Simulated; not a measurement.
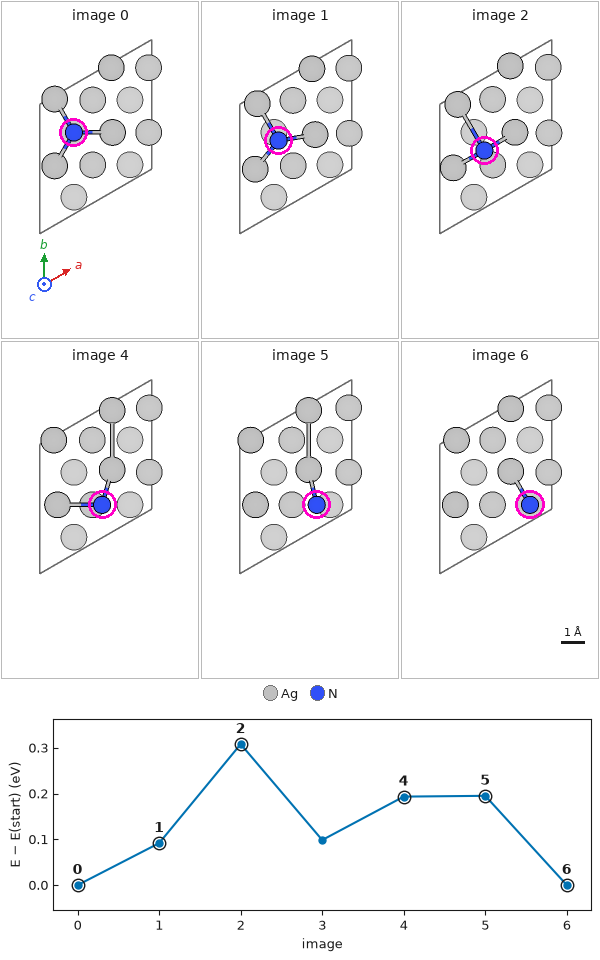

A search for the minimum-energy path of N on Ag(111) (13 atoms in the cell) by the nudged elastic band. Images are numbered from 0 (start) to 6 (end). Style: ball-and-stick. Shown: the simulation cell, with the vacuum cut short (origin moved), along the c axis. The moving atom is ringed, with any periodic copies. Bonds to atoms that aren't drawn are left out.

These are results of DFT PBE, scalar-relativistic, plane waves, PAW, not measurements. Run with plane-wave cutoff 420 eV; k-point mesh 3 × 3 × 1; Fermi-Dirac smearing 0.05 eV; 4 atoms held fixed; 5 movable images; climbing image; force threshold 0.05 eV/Å; iteration limit 66; spring constant 2.0 eV/Å²; starting path by straight interpolation.

### Read off the barrier and say what moves.

The adsorbate starts on a hollow site and hops by a lattice vector of the surface; other mechanisms, such as exchange with a surface atom, weren't searched. The path has more than one stage, and so few images may leave a stage unresolved. The N atom travels furthest, 2.89 Å from end to end, on a path that bends up to 0.79 Å away from the straight line. At the highest image its nearest neighbour (Ag) is 2.02 Å away, against 2.06 Å at the start, and the surrounding atoms stand up to 0.31 Å off the mean of their end positions. The barrier is about 0.31 eV in both directions, with image 2 at the top; the ends have the same energy. The profile has 2 maxima (images 2, 5) with a dip at image 3 (+0.10 eV), so the process runs in steps. The band converged in 12 iterations. The largest component of the band force went from 25 to 0.017 eV/Å. The climbing image converged on the top of the path. A check of its curvatures found one unstable direction (−1.9 eV/Å²), as a transition state must have.

Limits of the set-up: the cell has an odd number of electrons but was run without spin polarisation; the periodic images lie only 5.8 Å apart, so the values are limited by the cell's size.

Cost: 12 min on 4 threads of Intel(R) Xeon(R) Platinum 8488C (Sapphire Rapids), on a shared host, peak memory 3.3 GiB.

PAW datasets: the set soft_1.
